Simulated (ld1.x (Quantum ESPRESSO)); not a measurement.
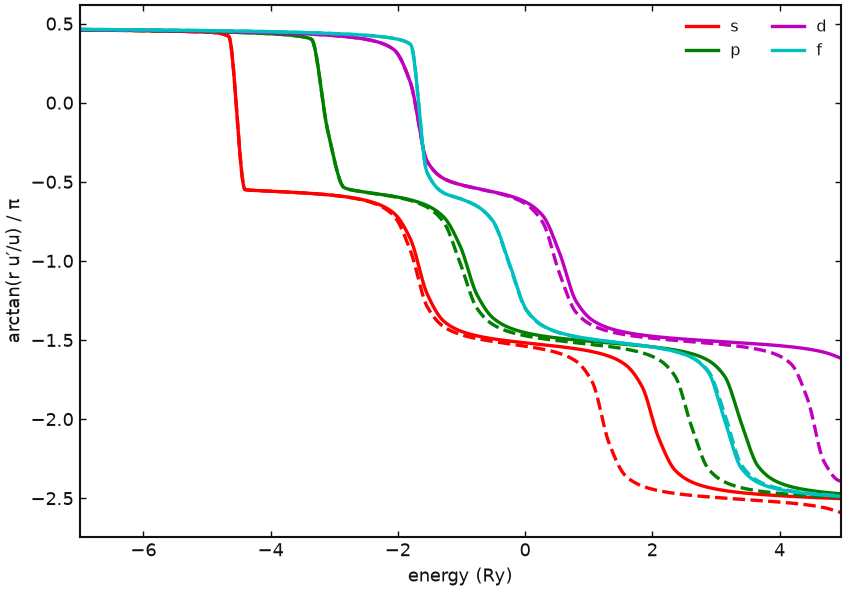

Unwrapped phase arctan(r u′/u) in units of π against energy, all-electron (solid) and pseudo (dashed); the pseudo phase is matched to the all-electron one at the reference energy. Here u = r R(r). A near-vertical step is a level narrower than the spacing of the points behind the curves.

- Element: actinium (Ac)
- Generator: ld1.x (Quantum ESPRESSO) 7.5
- Type: norm-conserving Troullier–Martins (Kleinman–Bylander form)
- Functional: LDA (PZ)
- Relativity: scalar-relativistic
- Frozen core: [Xe] 4f14 5d10
- Valence charge: 11
- Reference configuration: 5f0 6s2 6p6 6d0 7s0 7p0 (charge +3)
- Partial waves: 6p (bound): rc 3.40 bohr; 6d (bound, empty): rc 3.05 bohr; 5f (bound, empty): rc 1.50 bohr; 6s (bound): rc 2.10 bohr
- Local potential: the s channel
- Core correction: none

Question: What does the plot say about ghosts?

Answer: Going away from the reference energies, the phases part by more than π/2 in: s at about 1.3 Ry (above its reference energy, pseudo phase lower); p at about 2.7 Ry (above its reference energy, pseudo phase lower); d at about 4.6 Ry (above its reference energy, pseudo phase lower). Such a step is either a state that only one of the two atoms has or an ordinary level shifted in energy. The separate test gives: no ghost state below the valence levels in the p, d, f, s channels.

Question: Over which energies does the pseudo-atom scatter like the all-electron atom (phases within 0.05 rad)?

Answer: s: up to about -2.1 Ry; p: up to about -1.4 Ry; d: up to about 0.1 Ry; f: up to about 3.0 Ry.

The run behind this needed 14 s of wall time on one thread (processor not recorded).
